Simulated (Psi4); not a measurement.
## C2H5B (charge +1): single-point calculation

The run: single-point calculation of C2H5B, charge +1, multiplicity 2, SMILES B[CH+][CH2]. Method and program: CCSD/pcseg-0, UHF (Psi4 1.11).

The geometry comes from this level: GFN2-xTB.

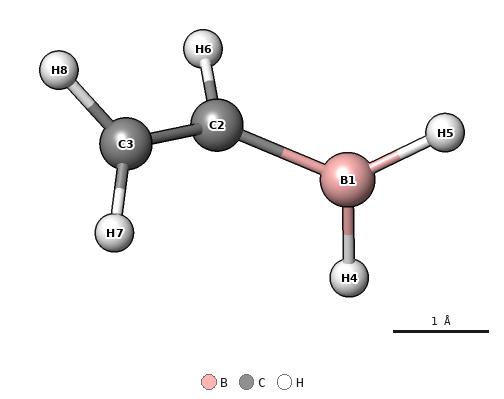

**Figure 1.** The input geometry (ball-and-stick view, seen at a tilt; atoms are numbered from 1 in the order of the input).

Input file (input.dat)
```
memory 1600 MB

molecule {
  1 2
  B
  C 1 R2
  C 2 R3 1 A3
  H 1 R4 2 A4 3 D4
  H 1 R5 4 A5 2 D5
  H 2 R6 3 A6 1 D6
  H 3 R7 2 A7 6 D7
  H 3 R8 7 A8 2 D8

  R2 = 1.511889
  R3 = 1.336848
  A3 = 135.13438
  R4 = 1.175855
  A4 = 115.25908
  D4 = 81.48819
  R5 = 1.167127
  A5 = 117.63026
  D5 = -176.72506
  R6 = 1.102311
  A6 = 118.0612
  D6 = -175.03436
  R7 = 1.084986
  A7 = 122.93386
  D7 = 158.42111
  R8 = 1.08695
  A8 = 114.42144
  D8 = -178.49236
  no_reorient
  no_com
}

set basis pcseg-0
set reference uhf
set scf_type df
set cc_type df
set qc_module occ

energy("ccsd")
```

Machine: 1 thread of Intel Xeon (Sapphire Rapids), 16 GiB of memory available, shared host.

Launch command:
```bash
psi4 input.dat output.dat -n 1
```

What the program printed
```
Psi4 1.11 release

    For method 'CCSD', SCF Algorithm Type (re)set to DISK_DF.

   => Loading Basis Set <=

    Name: PCSEG-0
    Role: ORBITAL
    Keyword: BASIS

         ---------------------------------------------------------
                                   SCF
                              UHF Reference
                        1 Threads,   1525 MiB Core
         ---------------------------------------------------------

  ==> Geometry <==

    Molecular point group: c1
    Full point group: C1

    Geometry (in Angstrom), charge = 1, multiplicity = 2:

       Center              X                  Y                   Z               Mass
    ------------   -----------------  -----------------  -----------------  -----------------
         B            0.000785133256     0.323594579988    -1.350257694570    11.009305360000
         C            0.000785133256     0.323594579988     0.161631305430    12.000000000000
         C            0.000785133256    -0.619480040215     1.109140057808    12.000000000000
         H           -1.050930202759     0.166193037949    -1.852009214328     1.007825032230
         H            0.911828039529     0.519671941793    -2.052923991789     1.007825032230
         H            0.084982960640     1.376246214302     0.477740152759     1.007825032230
         H           -0.406168056996    -1.612989033238     0.952539923956     1.007825032230
         H            0.433013706097    -0.460955585075     2.093776417305     1.007825032230

  Running in c1 symmetry.

  Rotational constants: A =      1.97200  B =      0.29948  C =      0.27755 [cm^-1]
  Rotational constants: A =  59119.07397  B =   8978.16349  C =   8320.69065 [MHz]
  Nuclear repulsion =   57.848900115629270

  Charge       = 1
  Multiplicity = 2
  Electrons    = 21
  Nalpha       = 11
  Nbeta        = 10

  ==> Algorithm <==

  SCF Algorithm Type is DISK_DF.
  DIIS enabled.
  MOM disabled.
  Fractional occupation disabled.
  Guess Type is SAD.
  Energy threshold   = 1.00e-08
  Density threshold  = 1.00e-08
  Integral threshold = 1.00e-12

  ==> Primary Basis <==

  Basis Set: PCSEG-0
    Blend: PCSEG-0
    Number of shells: 25
    Number of basis functions: 37
    Number of Cartesian functions: 37
    Spherical Harmonics?: true
    Max angular momentum: 1

   => Loading Basis Set <=

    Name: (PCSEG-0 AUX)
    Role: JKFIT
    Keyword: DF_BASIS_SCF

  ==> Integral Setup <==

  ==> DiskDFJK: Density-Fitted J/K Matrices <==

    J tasked:                  Yes
    K tasked:                  Yes
    wK tasked:                  No
    Integrals threads:           1
    Memory [MiB]:             1144
    Algorithm:                Core
    Integral Cache:           SAVE
    Schwarz Cutoff:          1E-12
    Fitting Condition:       1E-10

   => Auxiliary Basis Set <=

  Basis Set: (PCSEG-0 AUX)
    Blend: DEF2-UNIVERSAL-JKFIT
    Number of shells: 105
    Number of basis functions: 315
    Number of Cartesian functions: 367
    Spherical Harmonics?: true
    Max angular momentum: 4

  Minimum eigenvalue in the overlap matrix is 6.6157915802E-03.
  Reciprocal condition number of the overlap matrix is 1.3487590395E-03.
    Using symmetric orthogonalization.

  ==> Pre-Iterations <==

  SCF Guess: Superposition of Atomic Densities via on-the-fly atomic UHF (no occupation information).

   -------------------------
    Irrep   Nso     Nmo
   -------------------------
     A         37      37
   -------------------------
    Total      37      37
   -------------------------

  ==> Iterations <==

                           Total Energy        Delta E     RMS |[F,P]|

   @DF-UHF iter SAD:  -102.10763054489274   -1.02108e+02   0.00000e+00
   @DF-UHF iter   1:  -102.60222633693438   -4.94596e-01   5.55482e-03 ADIIS/DIIS
   @DF-UHF iter   2:  -102.65514511888067   -5.29188e-02   1.93407e-03 ADIIS/DIIS
   @DF-UHF iter   3:  -102.66629787486548   -1.11528e-02   8.92253e-04 ADIIS/DIIS
   @DF-UHF iter   4:  -102.66992395126792   -3.62608e-03   5.90290e-04 ADIIS/DIIS
   @DF-UHF iter   5:  -102.67179511355923   -1.87116e-03   2.98226e-04 ADIIS/DIIS
   @DF-UHF iter   6:  -102.67237443225778   -5.79319e-04   1.42445e-04 ADIIS/DIIS
   @DF-UHF iter   7:  -102.67249610749111   -1.21675e-04   5.76448e-05 DIIS
   @DF-UHF iter   8:  -102.67251577682643   -1.96693e-05   2.62360e-05 DIIS
   @DF-UHF iter   9:  -102.67251913834527   -3.36152e-06   1.07303e-05 DIIS
   @DF-UHF iter  10:  -102.67251974585295   -6.07508e-07   4.47189e-06 DIIS
   @DF-UHF iter  11:  -102.67251984065068   -9.47977e-08   1.82011e-06 DIIS
   @DF-UHF iter  12:  -102.67251985509054   -1.44399e-08   6.99365e-07 DIIS
   @DF-UHF iter  13:  -102.67251985728183   -2.19129e-09   3.48221e-07 DIIS
   @DF-UHF iter  14:  -102.67251985792122   -6.39389e-10   1.43983e-07 DIIS
   @DF-UHF iter  15:  -102.67251985803588   -1.14667e-10   4.49609e-08 DIIS
   @DF-UHF iter  16:  -102.67251985804425   -8.37019e-12   1.71146e-08 DIIS
   @DF-UHF iter  17:  -102.67251985804529   -1.03739e-12   6.14230e-09 DIIS
  Energy and wave function converged.

  ==> Post-Iterations <==

   @Spin Contamination Metric:   1.246675338E-02
   @S^2 Expected:                7.500000000E-01
   @S^2 Observed:                7.624667534E-01
   @S   Expected:                5.000000000E-01
   @S   Observed:                5.000000000E-01

    Orbital Energies [Eh]
    ---------------------

    Alpha Occupied:

       1A    -11.559410     2A    -11.553801     3A     -7.840327
       4A     -1.378413     5A     -1.112249     6A     -0.959542
       7A     -0.925264     8A     -0.841743     9A     -0.772303
      10A     -0.752352    11A     -0.662354

    Alpha Virtual:

      12A     -0.169156    13A     -0.121286    14A      0.004022
      15A      0.033068    16A      0.066328    17A      0.112251
      18A      0.137069    19A      0.179647    20A      0.244149
      21A      0.270513    22A      0.410411    23A      0.425173
      24A      0.495455    25A      0.551818    26A      0.632259
      27A      0.729696    28A      0.749385    29A      0.771322
      30A      0.859417    31A      0.880756    32A      0.894355
      33A      0.917672    34A      0.953363    35A      0.985654
      36A      1.076089    37A      1.283014

    Beta Occupied:

       1A    -11.547791     2A    -11.546047     3A     -7.841095
       4A     -1.313957     5A     -1.081220     6A     -0.938676
       7A     -0.907802     8A     -0.828407     9A     -0.747106
      10A     -0.717544

    Beta Virtual:

      11A     -0.268124    12A     -0.126885    13A     -0.063566
      14A      0.011799    15A      0.042157    16A      0.072816
      17A      0.115574    18A      0.141770    19A      0.194905
      20A      0.247445    21A      0.287503    22A      0.420216
      23A      0.453543    24A      0.505290    25A      0.554630
      26A      0.643863    27A      0.745622    28A      0.785463
      29A      0.818179    30A      0.873845    31A      0.902347
      32A      0.908927    33A      0.931429    34A      0.976431
      35A      0.992800    36A      1.084157    37A      1.294121

    Final Occupation by Irrep:
              A
    DOCC [    10 ]
    SOCC [     1 ]
    NA   [    11 ]
    NB   [    10 ]

  @DF-UHF Final Energy:  -102.67251985804529

   => Energetics <=

    Nuclear Repulsion Energy =             57.8489001156292701
    One-Electron Energy =                -245.2154385166872430
    Two-Electron Energy =                  84.6940185430126746
    Total Energy =                       -102.6725198580452911

  UHF NO Occupations:
  HONO-2 :    9  A 1.9993916
  HONO-1 :   10  A 1.9953930
  HONO-0 :   11  A 1.0000000
  LUNO+0 :   12  A 0.0046070
  LUNO+1 :   13  A 0.0006084
  LUNO+2 :   14  A 0.0005966
  LUNO+3 :   15  A 0.0002113

Computation Completed

Properties will be evaluated at   0.000000,   0.000000,   0.000000 [a0]

Properties computed using the SCF density matrix

 Multipole Moments:

 ------------------------------------------------------------------------------------
     Multipole            Electronic (a.u.)      Nuclear  (a.u.)        Total (a.u.)
 ------------------------------------------------------------------------------------

 L = 1.  Multiply by 2.5417464519 to convert [e a0] to [Debye]
 Dipole X            :          0.0706222           -0.0263169            0.0443053
 Dipole Y            :          0.2535029           -0.3196912           -0.0661883
 Dipole Z            :         -0.2935101            0.9306202            0.6371101
 Magnitude           :                                                    0.6420694

 ------------------------------------------------------------------------------------

	total time  =          1 seconds =       0.02 minutes
  Constructing Basis Sets for DFOCC...

   => Loading Basis Set <=

    Name: (PCSEG-0 AUX)
    Role: JKFIT
    Keyword: DF_BASIS_SCF

   => Loading Basis Set <=

    Name: (PCSEG-0 AUX)
    Role: RIFIT
    Keyword: DF_BASIS_CC

  Module DFOCC Options:
  ----------------------------------------------------------------------------
  ACTIVE                        => (empty)
  BASIS_RELATIVISTIC            => (empty)
  BENCH                         => (empty)
  CC_DIIS_MAX_VECS              => (empty)
  CC_DIIS_MIN_VECS              => (empty)
  CC_LAMBDA                     => (empty)
  CC_MAXITER                    => (empty)
  CC_TYPE                       => DF              !
  CHOLESKY                      => FALSE           !
  CHOLESKY_TOLERANCE            => (empty)
  CI_TYPE                       => (empty)
  COMPUT_S2                     => (empty)
  CUBEPROP_BASIS_FUNCTIONS      => (empty)
  CUBEPROP_FILEPATH             => (empty)
  CUBEPROP_ISOCONTOUR_THRESHOLD => (empty)
  CUBEPROP_ORBITALS             => (empty)
  CUBEPROP_TASKS                => (empty)
  CUBIC_BASIS_TOLERANCE         => (empty)
  CUBIC_BLOCK_MAX_POINTS        => (empty)
  CUBIC_GRID_OVERAGE            => (empty)
  CUBIC_GRID_SPACING            => (empty)
  CUTOFF                        => (empty)
  DDX                           => (empty)
  DEBUG                         => (empty)
  DERTYPE                       => (empty)
  DF_BASIS_CC                   => (empty)
  DIE_IF_NOT_CONVERGED          => (empty)
  DKH_ORDER                     => (empty)
  DOCC                          => (empty)
  DO_DIIS                       => (empty)
  DO_LEVEL_SHIFT                => (empty)
  DO_SCS                        => FALSE           !
  DO_SOS                        => FALSE           !
  E3_SCALE                      => (empty)
  EKT_IP                        => (empty)
  EXTERNAL_POTENTIAL_SYMMETRY   => (empty)
  E_CONVERGENCE                 => 1e-06           !
  FREEZE_CORE                   => (empty)
  FREEZE_CORE_POLICY            => (empty)
  FROZEN_DOCC                   => (empty)
  FROZEN_UOCC                   => (empty)
  HESS_TYPE                     => (empty)
  INTEGRAL_CUTOFF               => (empty)
  INTEGRAL_PACKAGE              => (empty)
  LEVEL_SHIFT                   => (empty)
  LINEQ_SOLVER                  => (empty)
  LITERAL_CFOUR                 => (empty)
  LS_THC_BASIS_TOLERANCE        => (empty)
  LS_THC_DF                     => (empty)
  LS_THC_PRUNING_SCHEME         => (empty)
  LS_THC_RADIAL_POINTS          => (empty)
  LS_THC_SPHERICAL_POINTS       => (empty)
  LS_THC_S_EPSILON              => (empty)
  LS_THC_WEIGHTS_TOLERANCE      => (empty)
  MAT_NUM_COLUMN_PRINT          => (empty)
  MAX_MOGRAD_CONVERGENCE        => (empty)
  MAX_RADIAL_MOMENT             => (empty)
  MBIS_D_CONVERGENCE            => (empty)
  MBIS_MAXITER                  => (empty)
  MBIS_PRUNING_SCHEME           => (empty)
  MBIS_RADIAL_POINTS            => (empty)
  MBIS_SPHERICAL_POINTS         => (empty)
  MOLDEN_WITH_VIRTUAL           => (empty)
  MOLDEN_WRITE                  => (empty)
  MO_DIIS_NUM_VECS              => (empty)
  MO_MAXITER                    => (empty)
  MO_STEP_MAX                   => (empty)
  MP2_AMP_TYPE                  => (empty)
  MP2_OS_SCALE                  => (empty)
  MP2_SOS_SCALE                 => (empty)
  MP2_SOS_SCALE2                => (empty)
  MP2_SS_SCALE                  => (empty)
  MP2_TYPE                      => (empty)
  MP_TYPE                       => (empty)
  NAT_ORBS                      => FALSE           !
  NUM_FROZEN_DOCC               => (empty)
  NUM_FROZEN_UOCC               => (empty)
  NUM_GPUS                      => (empty)
  OCC_ORBS_PRINT                => (empty)
  OEPROP                        => (empty)
  OO_SCALE                      => (empty)
  OPT_METHOD                    => (empty)
  ORBITAL_OPTIMIZER_PACKAGE     => (empty)
  ORB_OPT                       => FALSE           !
  ORB_RESP_SOLVER               => (empty)
  ORTH_TYPE                     => (empty)
  PARENT_SYMMETRY               => (empty)
  PCG_BETA_TYPE                 => (empty)
  PCG_CONVERGENCE               => (empty)
  PCG_MAXITER                   => (empty)
  PCM                           => (empty)
  PE                            => (empty)
  PPL_TYPE                      => (empty)
  PRINT                         => (empty)
  PRINT_NOONS                   => (empty)
  PROPERTIES                    => (empty)
  PROPERTIES_ORIGIN             => (empty)
  PUREAM                        => (empty)
  QCHF                          => (empty)
  QC_MODULE                     => OCC             !
  RAS1                          => (empty)
  RAS2                          => (empty)
  RAS3                          => (empty)
  RAS4                          => (empty)
  READ_SCF_3INDEX               => (empty)
  REGULARIZATION                => (empty)
  REG_PARAM                     => (empty)
  RELATIVISTIC                  => (empty)
  REMP_A                        => (empty)
  RESTRICTED_DOCC               => (empty)
  RESTRICTED_UOCC               => (empty)
  RMS_MOGRAD_CONVERGENCE        => (empty)
  R_CONVERGENCE                 => (empty)
  SCF_TYPE                      => DISK_DF         !
  SCREENING                     => (empty)
  SCS_TYPE                      => (empty)
  SOCC                          => (empty)
  SOS_TYPE                      => (empty)
  TRIPLES_IABC_TYPE             => (empty)
  WFN                           => (empty)
  WFN_TYPE                      => DF-CCSD         !
  WRITER_FILE_LABEL             => (empty)
  ZORA_BASIS_TOLERANCE          => (empty)
  ZORA_NR_DEBUG                 => (empty)
  ZORA_PRUNING_SCHEME           => (empty)
  ZORA_RADIAL_POINTS            => (empty)
  ZORA_SPHERICAL_POINTS         => (empty)

	For this residual convergence, default PCG convergence is:     1.00e-07
	For this energy convergence, default residual convergence is:     3.16e-07

 ==============================================================================
 ==============================================================================
 ==============================================================================

                       DF-CCSD

 ==============================================================================
 ==============================================================================
 ==============================================================================

	MO spaces...

	 FC   AOCC   BOCC  AVIR   BVIR   FV
	------------------------------------------
	  0    11    10    26     27     0

	Number of basis functions in the DF-CC basis: 214

	Minimum required memory for amplitudes:      1.87 MB

	Computing DF-MP2 energy ...
	=======================================================================
	Nuclear Repulsion Energy (a.u.)    :    57.84890011562927
	DF-HF Energy (a.u.)                :  -102.67251985804529
	REF Energy (a.u.)                  :  -102.67251985804529
	Alpha-Alpha Contribution (a.u.)    :    -0.02461111827294
	Alpha-Beta Contribution (a.u.)     :    -0.15687477931083
	Beta-Beta Contribution (a.u.)      :    -0.01550570897111
	Scaled_SS Correlation Energy (a.u.):    -0.01337227574802
	Scaled_OS Correlation Energy (a.u.):    -0.18824973517300
	DF-SCS-MP2 Total Energy (a.u.)     :  -102.87414186896630
	DF-SOS-MP2 Total Energy (a.u.)     :  -102.87645707114937
	DF-SCS(N)-MP2 Total Energy (a.u.)  :  -102.74312547399482
	DF-MP2 Correlation Energy (a.u.)   :    -0.19699160655489
	DF-MP2 Total Energy (a.u.)         :  -102.86951146460018
	=======================================================================

 ==============================================================================
 ================ Performing DF-CCSD iterations... ============================
 ==============================================================================

  Iter       E_corr                  DE                 T2 RMS        T1 RMS
  ----   ----------------      ----------------       ----------    ----------
   1      -0.2209146997         -0.0239230931         1.80e-04      2.98e-03
   2      -0.2321800410         -0.0112653413         1.09e-04      3.63e-04
   3      -0.2340625415         -0.0018825005         3.09e-05      8.41e-04
   4      -0.2345291918         -0.0004666503         5.58e-05      1.21e-03
   5      -0.2346061545         -0.0000769627         9.36e-06      4.28e-04
   6      -0.2346591910         -0.0000530365         2.01e-05      8.16e-04
   7      -0.2346885446         -0.0000293537         7.05e-06      5.43e-04
   8      -0.2348012757         -0.0001127311         6.46e-06      4.24e-04
   9      -0.2347922246          0.0000090512         2.16e-06      2.54e-04
  10      -0.2347955301         -0.0000033055         4.68e-06      2.55e-04
  11      -0.2347974447         -0.0000019146         1.38e-06      1.66e-04
  12      -0.2348186304         -0.0000211857         2.31e-06      1.89e-04
  13      -0.2348265165         -0.0000078861         6.60e-07      1.48e-04
  14      -0.2348275333         -0.0000010168         9.75e-07      1.24e-04
  15      -0.2348176621          0.0000098712         6.43e-07      7.16e-05
  16      -0.2348078607          0.0000098014         7.90e-07      2.03e-05
  17      -0.2348054630          0.0000023977         3.32e-07      6.53e-06
  18      -0.2348027115          0.0000027515         1.91e-07      4.18e-06
  19      -0.2348006166          0.0000020949         1.64e-07      3.43e-06
  20      -0.2348000974          0.0000005191         3.73e-08      1.37e-06
  21      -0.2347993608          0.0000007366         6.01e-08      8.23e-07
  22      -0.2347994061         -0.0000000453         2.33e-08      5.43e-07
  23      -0.2347994201         -0.0000000140         3.09e-08      6.72e-07
  24      -0.2347994305         -0.0000000104         9.62e-09      4.87e-07
  25      -0.2347994363         -0.0000000058         1.43e-08      5.93e-07
  26      -0.2347994330          0.0000000033         5.13e-09      3.99e-07
  27      -0.2347994959         -0.0000000629         6.23e-09      2.90e-07

 ==============================================================================
 ===================== DF-CCSD ITERATIONS ARE CONVERGED =======================
 ==============================================================================

	T1 diagnostic reference value:     0.02000000000000
	T1 diagnostic                :     0.00875074708278

	=======================================================================
	================ CCSD FINAL RESULTS ===================================
	=======================================================================
	Nuclear Repulsion Energy (a.u.)    :    57.84890011562927
	SCF Energy (a.u.)                  :  -102.67251985804529
	REF Energy (a.u.)                  :  -102.67251985804529
	DF-CCSD Correlation Energy (a.u.)  :    -0.23479949594675
	DF-CCSD Total Energy (a.u.)        :  -102.90731935399204
	=======================================================================

	total time  =         12 seconds =       0.20 minutes

    Psi4 run time: 0:00:13.29
```

Key numbers

| quantity | value |
| --- | --- |
| outcome | converged |
| total energy | −102.907319 hartree |
| SCF energy | −102.672520 hartree |
| MP2 energy | −102.869511 hartree |
| CCSD energy | −102.907319 hartree |
| correlation energy | −0.234799 hartree |
| basis functions | 37 |
| ⟨S²⟩ | 0.762 |
| wall time | 14 s (CPU time 7.8 s; the host was busy) |
| peak memory | 0.2 GiB |
